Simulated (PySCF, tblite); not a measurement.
# C₄H₈SeSi: geometry, infrared bands and NMR shifts

What infrared bands and NMR shifts should C₄H₈SeSi (`C#CCC[SiH2][SeH]`) show?

Programs: tblite 0.8.0 and PySCF 2.14.0, with density-fitted response routines of our own. Each step states its level of theory. These are calculated values for one molecule in the gas phase, unless marked as measured. Atoms are numbered from 0 throughout.

## Step 1: Starting geometry

14 atoms, charge 0, multiplicity 1; geometry from: force field or distance geometry start.

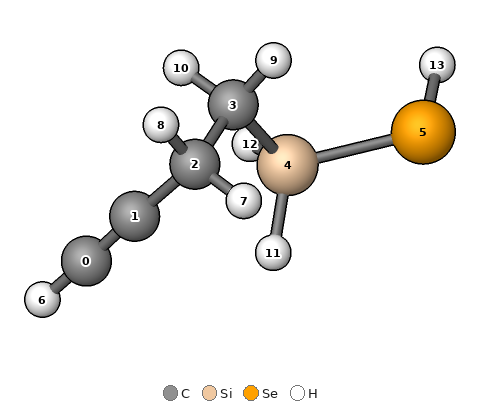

The starting geometry (carbon grey, silicon light orange, selenium orange, hydrogen white), atoms numbered.

## Step 2: Relaxing the molecule with GFN2-xTB

Job settings and geometry (Å):

```
{"job": {"kind": "relax", "xc": "GFN2-xTB", "basis": "xTB"}, "charge": 0, "multiplicity": 1}
C     -2.385400    -0.987100    -0.883800
C     -1.851000    -0.078000    -0.274400
C     -1.196500     0.992800     0.498000
C      0.172300     1.277700    -0.092300
Si     1.202100    -0.266700     0.037700
Se     3.048000     0.148600     1.305000
H     -2.885500    -1.756400    -1.422400
H     -1.089600     0.731000     1.570800
H     -1.775700     1.931400     0.345200
H      0.635400     2.155900     0.401400
H     -0.019100     1.592000    -1.144600
H      0.358900    -1.331400     0.604100
H      1.587600    -0.646500    -1.331500
H      4.198000     0.516400     0.364700
```

On the command line:

```console
$ OMP_NUM_THREADS=1 python probes_run.py task.json out
```

The driver reads the jobs from task.json and runs them one after another.

Standard output:

```text
step      E/eV     max force
  0    -475.59611    1.785
  1    -475.64929    4.131
  2    -475.75739    1.170
  3    -475.80124    0.661
  4    -475.84369    0.570
  5    -475.86657    0.565
  6    -475.90202    0.384
  7    -475.91429    0.263
  8    -475.92396    0.222
  9    -475.93128    0.234
 10    -475.93802    0.231
 11    -475.94250    0.173
 12    -475.94536    0.130
 13    -475.94771    0.140
 14    -475.94976    0.163
 15    -475.95114    0.111
 16    -475.95210    0.078
 17    -475.95286    0.086
 18    -475.95352    0.074
 19    -475.95410    0.086
 20    -475.95463    0.098
 21    -475.95523    0.092
 22    -475.95595    0.084
 23    -475.95674    0.098
 24    -475.95752    0.081
 25    -475.95815    0.060
 26    -475.95853    0.051
 27    -475.95874    0.041
 28    -475.95886    0.027
 29    -475.95900    0.037
 30    -475.95918    0.041
 31    -475.95942    0.050
 32    -475.95973    0.054
 33    -475.96011    0.056
 34    -475.96055    0.064
 35    -475.96100    0.061
 36    -475.96136    0.050
 37    -475.96161    0.049
 38    -475.96186    0.045
 39    -475.96217    0.053
 40    -475.96252    0.058
 41    -475.96278    0.039
 42    -475.96296    0.032
 43    -475.96311    0.036
 44    -475.96332    0.043
 45    -475.96362    0.053
 46    -475.96400    0.057
 47    -475.96447    0.064
 48    -475.96508    0.059
 49    -475.96587    0.077
 50    -475.96668    0.085
 51    -475.96738    0.073
 52    -475.96808    0.056
 53    -475.96871    0.080
 54    -475.96933    0.083
 55    -475.96950    0.160
 56    -475.97031    0.059
 57    -475.97071    0.054
 58    -475.97151    0.074
 59    -475.97198    0.092
 60    -475.97280    0.092
 61    -475.97377    0.068
 62    -475.97447    0.122
 63    -475.97536    0.124
 64    -475.97631    0.106
 65    -475.97819    0.186
 66    -475.98052    0.084
 67    -475.98194    0.087
 68    -475.98307    0.070
 69    -475.98359    0.074
 70    -475.98451    0.105
 71    -475.98527    0.109
 72    -475.98685    0.114
 73    -475.98834    0.090
 74    -475.99023    0.097
 75    -475.99127    0.093
 76    -475.99237    0.124
 77    -475.99296    0.041
 78    -475.99330    0.067
 79    -475.99356    0.041
 80    -475.99383    0.046
 81    -475.99413    0.043
 82    -475.99434    0.035
 83    -475.99454    0.037
 84    -475.99483    0.054
 85    -475.99526    0.069
 86    -475.99573    0.076
 87    -475.99607    0.046
 88    -475.99628    0.050
 89    -475.99656    0.047
 90    -475.99709    0.050
 91    -475.99867    0.110
 92    -476.00114    0.081
 93    -475.99803    0.371
 94    -476.00418    0.121
 95    -476.00542    0.081
 96    -476.00383    0.308
 97    -476.00686    0.080
 98    -476.00757    0.082
 99    -476.00612    0.401
100    -476.01110    0.069
101    -476.01253    0.058
102    -476.01425    0.189
103    -476.01558    0.047
104    -476.01600    0.043
105    -476.01660    0.115
106    -476.01693    0.128
107    -476.01738    0.097
108    -476.01799    0.037
109    -476.01832    0.057
110    -476.01861    0.055
111    -476.01895    0.049
112    -476.01922    0.028
113    -476.01941    0.047
114    -476.01961    0.038
115    -476.01982    0.022
116    -476.02000    0.043
117    -476.02014    0.024
118    -476.02026    0.025
119    -476.02032    0.027
120    -476.02044    0.029
121    -476.02060    0.027
122    -476.02078    0.029
123    -476.02091    0.025
124    -476.02100    0.019
125    -476.02107    0.016
126    -476.02116    0.019
127    -476.02127    0.023
128    -476.02142    0.024
129    -476.02160    0.027
130    -476.02182    0.041
131    -476.02204    0.050
132    -476.02220    0.049
133    -476.02233    0.042
134    -476.02246    0.034
135    -476.02264    0.034
136    -476.02295    0.048
137    -476.02345    0.065
138    -476.02412    0.071
139    -476.02479    0.050
140    -476.02521    0.026
141    -476.02506    0.095
142    -476.02545    0.022
143    -476.02552    0.017
144    -476.02567    0.016
145    -476.02569    0.011
146    -476.02572    0.008
```

Along the way: (not every step is listed)

| step | energy from step 0 (eV) | largest force (eV/Å) |
| --- | --- | --- |
| 0 | 0.0000 | 1.7847 |
| 1 | -0.0532 | 4.1310 |
| 2 | -0.1613 | 1.1698 |
| 3 | -0.2051 | 0.6611 |
| 4 | -0.2476 | 0.5700 |
| 5 | -0.2705 | 0.5649 |
| 6 | -0.3059 | 0.3839 |
| 7 | -0.3182 | 0.2629 |
| 8 | -0.3279 | 0.2221 |
| 21 | -0.3591 | 0.0923 |
| 34 | -0.3644 | 0.0638 |
| 47 | -0.3684 | 0.0645 |
| 60 | -0.3767 | 0.0923 |
| 73 | -0.3922 | 0.0899 |
| 86 | -0.3996 | 0.0760 |
| 99 | -0.4100 | 0.4007 |
| 112 | -0.4231 | 0.0278 |
| 125 | -0.4250 | 0.0164 |
| 138 | -0.4280 | 0.0714 |
| 141 | -0.4289 | 0.0949 |
| 142 | -0.4293 | 0.0224 |
| 143 | -0.4294 | 0.0173 |
| 144 | -0.4296 | 0.0161 |
| 145 | -0.4296 | 0.0114 |
| 146 | -0.4296 | 0.0079 |

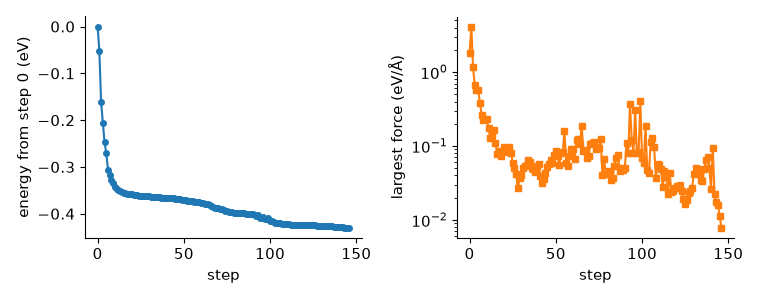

Energy and force, step by step.

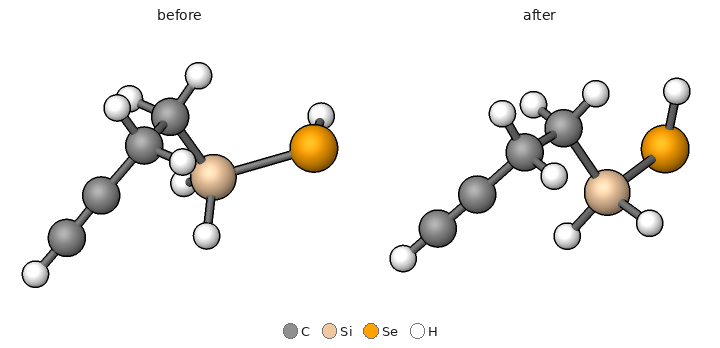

The geometry before (left) and after (right).

Distances of close pairs at the start and the end, largest changes first:

| bond | before (Å) | after (Å) | change (Å) |
| --- | --- | --- | --- |
| Se5–H13 | 1.530 | 1.434 | -0.096 |
| C3–Si4 | 1.861 | 1.901 | +0.040 |
| C1–C2 | 1.474 | 1.448 | -0.026 |
| C3–H10 | 1.115 | 1.092 | -0.022 |
| C0–C1 | 1.218 | 1.196 | -0.022 |
| Si4–Se5 | 2.277 | 2.297 | +0.020 |
| C2–H8 | 1.113 | 1.095 | -0.018 |
| Si4–H12 | 1.472 | 1.457 | -0.016 |

The end geometry stands in the next job.

## Step 3: Harmonic vibrations with GFN2-xTB

Job settings and geometry (Å):

```
{"job": {"kind": "ir", "xc": "GFN2-xTB", "basis": "xTB"}, "charge": 0, "multiplicity": 1}
C     -2.367834    -0.721332    -1.282535
C     -1.862978     0.026510    -0.496832
C     -1.237047     0.947083     0.429006
C      0.248458     1.139455     0.114511
Si     1.236639    -0.474764     0.295239
Se     3.442675    -0.013406    -0.148136
H     -2.820168    -1.379052    -1.963037
H     -1.356339     0.562302     1.446093
H     -1.758798     1.908230     0.368456
H      0.652585     1.905337     0.781754
H      0.351830     1.520931    -0.903849
H      1.156313    -0.981182     1.667213
H      0.876356    -1.490332    -0.684746
H      3.437630     1.329771     0.354694
```

Standard output:

```text
mode    cm-1     km/mol
  1      28.2      0.61
  2      51.6     15.48
  3      75.6      2.37
  4     108.4      6.79
  5     166.0      0.54
  6     229.7      0.90
  7     300.5      0.50
  8     379.2     46.74
  9     431.8     35.58
 10     472.9      9.65
 11     539.6     17.00
 12     589.7     72.47
 13     641.8     27.56
 14     666.3     33.87
 15     690.7    175.52
 16     719.6    233.40
 17     756.1    205.61
 18     771.7     93.43
 19     939.8      9.71
 20     944.1      8.25
 21    1080.5     10.05
 22    1120.3      3.76
 23    1173.0      9.71
 24    1280.1      4.76
 25    1321.0      0.79
 26    1454.9      1.84
 27    1462.3      2.64
 28    2089.5    352.95
 29    2245.2    248.77
 30    2296.5      5.77
 31    2320.2    213.52
 32    2931.7     35.45
 33    2950.9     13.76
 34    2958.6     53.44
 35    2974.4     32.01
 36    3397.4      4.59
```

The strongest bands and the atoms that carry them (share of the mass-weighted mode):

| cm⁻¹ | km/mol | atoms |
| --- | --- | --- |
| 590 | 72.5 | H13 45 %, H11 40 % |
| 691 | 175.5 | H11 33 %, H12 24 %, C3 23 % |
| 720 | 233.4 | Si4 31 %, C3 19 %, H12 16 % |
| 756 | 205.6 | H12 47 %, H11 36 % |
| 772 | 93.4 | C3 28 %, H9 25 %, H10 14 %, H11 12 % |
| 2090 | 352.9 | H13 99 % |
| 2245 | 248.8 | H11 97 % |
| 2320 | 213.5 | H12 96 % |

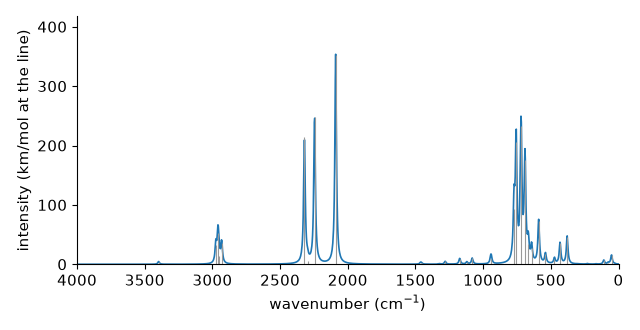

The infrared spectrum from these modes, unscaled. Lines are broadened to a width of 14 cm⁻¹ (Lorentzian).

## Step 4: NMR shieldings: PBE0/pcSseg-1

Same as in step 3 but for these lines:

```diff
@@ -1,2 +1,2 @@
-{"job": {"kind": "ir", "xc": "GFN2-xTB", "basis": "xTB"}, "charge": 0, "multiplicity": 1}
+{"job": {"kind": "nmr", "xc": "PBE0", "basis": "pcSseg-1"}, "charge": 0, "multiplicity": 1}
 C     -2.367834    -0.721332    -1.282535
```

Level: GIAO PBE0/pcSseg-1 NMR shielding, non-relativistic, gas phase.

Standard output:

```text
coarse grid: 54240 points
cycle   1  E = -2847.3018618523  dE = -4.610e-01  |g| = 7.430e-01  |ddm| = 3.606e+00
cycle   2  E = -2847.3158461658  dE = -1.398e-02  |g| = 4.615e-01  |ddm| = 8.954e-01
cycle   3  E = -2847.3489138736  dE = -3.307e-02  |g| = 1.097e-01  |ddm| = 4.469e-01
cycle   4  E = -2847.3513391400  dE = -2.425e-03  |g| = 4.865e-02  |ddm| = 1.161e-01
cycle   5  E = -2847.3518356604  dE = -4.965e-04  |g| = 1.684e-02  |ddm| = 4.015e-02
cycle   6  E = -2847.3519040615  dE = -6.840e-05  |g| = 3.327e-03  |ddm| = 1.476e-02
cycle   7  E = -2847.3519070400  dE = -2.978e-06  |g| = 6.361e-04  |ddm| = 3.749e-03
final grid: 112808 points
cycle   8  E = -2847.3519103014  dE = -1.789e-08  |g| = 6.605e-04  |ddm| = 2.191e-03
cycle   9  E = -2847.3519102276  dE =  7.380e-08  |g| = 8.411e-04  |ddm| = 1.531e-03
cycle  10  E = -2847.3519103975  dE = -1.699e-07  |g| = 2.148e-04  |ddm| = 8.757e-04
cycle  11  E = -2847.3519104089  dE = -1.141e-08  |g| = 2.483e-05  |ddm| = 1.606e-04
cycle  12  E = -2847.3519104090  dE = -1.669e-10  |g| = 3.827e-06  |ddm| = 2.671e-05
converged SCF energy = -2847.3519104090

GIAO shielding tensors (ppm)
atom      isotropic    diamagn.    paramagn.     s11        s22        s33       span
  0 C      108.715     257.817    -149.102     36.571     40.710    248.864    212.293
  1 C       98.002     264.908    -166.907     -5.072      5.165    293.912    298.984
  2 C      169.649     247.154     -77.505    158.077    171.819    179.050     20.973
  3 C      166.631     253.584     -86.953    152.889    157.755    189.248     36.360
  4 Si     380.256     878.608    -498.352    340.281    381.744    418.743     78.462
  5 Se    2270.589    3000.711    -730.122   2018.570   2165.250   2627.947    609.378
  6 H       30.149      34.351      -4.201     24.808     25.254     40.386     15.577
  7 H       29.403      28.914       0.489     24.858     28.315     35.036     10.179
  8 H       28.897      26.749       2.148     22.895     27.735     36.062     13.167
  9 H       30.715      31.662      -0.947     24.980     30.966     36.200     11.220
 10 H       30.227      31.588      -1.361     25.456     30.814     34.412      8.956
 11 H       26.703      28.852      -2.149     21.549     26.153     32.407     10.858
 12 H       26.514      29.184      -2.670     21.900     26.034     31.607      9.707
 13 H       32.081      30.554       1.527     21.573     27.411     47.258     25.685
```

It took 30 s on 1 thread of Arm Neoverse V2, shared host; peak memory 0.74 GiB.

The references, computed at this level on geometries of the same kind, shield at (ppm): 1H TMS 31.72, 13C TMS 186.9, 29Si TMS 349.2, 77Se Me2Se 1758. Their shielding less the atom's gives the shift. The references are single molecules in the gas phase. Atoms listed in one row are averaged.

| atoms | environment | σ (ppm) | δ (ppm) |
| --- | --- | --- | --- |
| C1 | alkyne carbon | 98.0 | 88.9 |
| C0 | terminal alkyne carbon | 108.7 | 78.2 |
| C3 | sp3 CH2 bonded to Si | 166.6 | 20.3 |
| C2 | propargylic sp3 CH2 | 169.6 | 17.3 |
| H11, H12 | hydrogen on a silicon bonded to C, Se | 26.61 | 5.11 |
| H7, H8 | hydrogen on a propargylic sp3 CH2 | 29.15 | 2.57 |
| H6 | hydrogen on a terminal alkyne carbon | 30.15 | 1.57 |
| H9, H10 | hydrogen on an sp3 CH2 bonded to Si | 30.47 | 1.25 |
| H13 | hydrogen on a selenium bonded to Si | 32.08 | -0.36 |
| Si4 | silicon bonded to C, Se, 2 H | 380.3 | -31.1 |
| Se5 | selenium bonded to Si, H | 2271 | -512 |

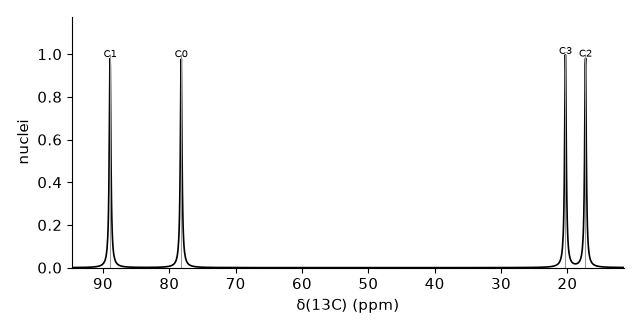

13C lines at the computed shifts, without couplings. Lines are broadened to a width of 0.29 ppm (Lorentzian).

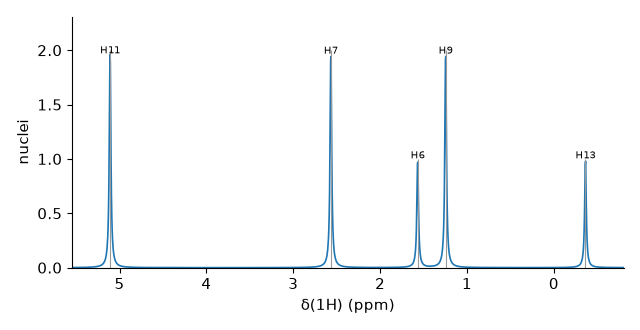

1H lines at the computed shifts, without couplings. Lines are broadened to a width of 0.02 ppm (Lorentzian).

Charges from the same density, by scheme (e):

| atoms | Mulliken | IAO | Hirshfeld | ESP fit |
| --- | --- | --- | --- | --- |
| C0 | -0.36 | -0.25 | -0.12 | -0.50 |
| C1 | 0.13 | -0.03 | -0.04 | 0.04 |
| C2 | -0.16 | -0.27 | -0.05 | 0.03 |
| C3 | -0.53 | -0.53 | -0.15 | -0.34 |
| Si4 | 0.68 | 0.65 | 0.30 | 0.24 |
| Se5 | -0.44 | -0.25 | -0.11 | -0.30 |

IAO charges:

C0 -0.25; C1 -0.03; C2 -0.27; C3 -0.53; Si4 0.65; Se5 -0.25; H6 0.20; H7 0.16; H8 0.17; H9 0.15; H10 0.16; H11 -0.12; H12 -0.10; H13 0.05

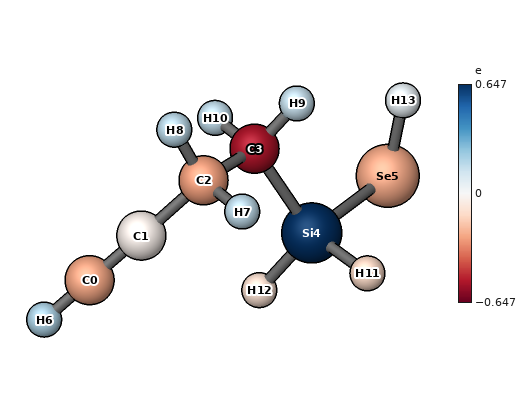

IAO charges, as colours on the atoms.

Mayer bond orders: C0–C1 2.57, C1–C2 1.05, C2–C3 1.04, C3–Si4 0.91, Si4–Se5 0.94.

Orbitals, density, ELF and potential are computed afterwards from the orbital file.

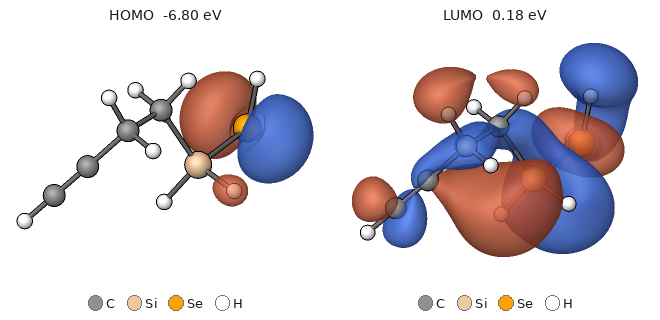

PBE0/pcSseg-1 orbitals near the gap, drawn at the value that encloses 70 % of each; the two colours are the two signs.

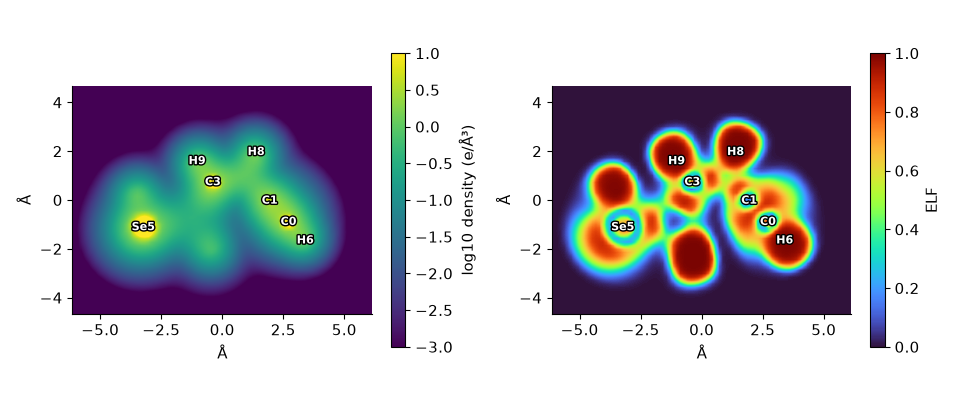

Density (left) and ELF (right) in a plane through or near 7 of the atoms.

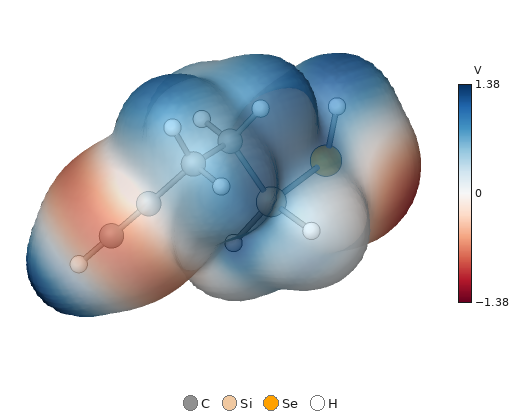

The potential that a unit positive charge feels on the 0.002 e/bohr³ surface, from -0.92 V near Se5 to 1.38 V near H6.

## Step 5: What came out

| quantity | value |
| --- | --- |
| strongest single infrared mode (GFN2-xTB) | 2090 cm⁻¹, 353 km/mol |
| zero-point energy (GFN2-xTB) | 60.8 kcal/mol |
| 13C shifts against TMS (PBE0/pcSseg-1) | 88.9, 78.2, 20.3, 17.3 ppm |
| 1H shifts against TMS (PBE0/pcSseg-1, means over atoms taken as alike) | 5.11, 2.57, 1.57, 1.25, -0.36 ppm |
| 29Si shifts against TMS (PBE0/pcSseg-1) | -31.1 ppm |
| 77Se shifts against Me2Se (PBE0/pcSseg-1) | -512 ppm |
| surface potential, least and greatest | -0.92 V and 1.38 V |

In words: The optimisation took 146 steps and gained 0.430 eV; among the close pairs (by a distance rule), Se5–H13 changed most, from 1.530 to 1.434 Å. No mode is imaginary among the 36: a minimum at this level. The strongest single mode, at 2090 cm⁻¹, moves mainly H13. GFN2-xTB is a fitted tight-binding method: band positions and strengths are rough. Its intensities can rank the bands wrongly. At PBE0/pcSseg-1: Shielding is most anisotropic at Se5 (span 609 ppm, paramagnetic term -730 ppm). Spin-orbit coupling is left out, which matters for shieldings and couplings at and beside the heavy atoms.
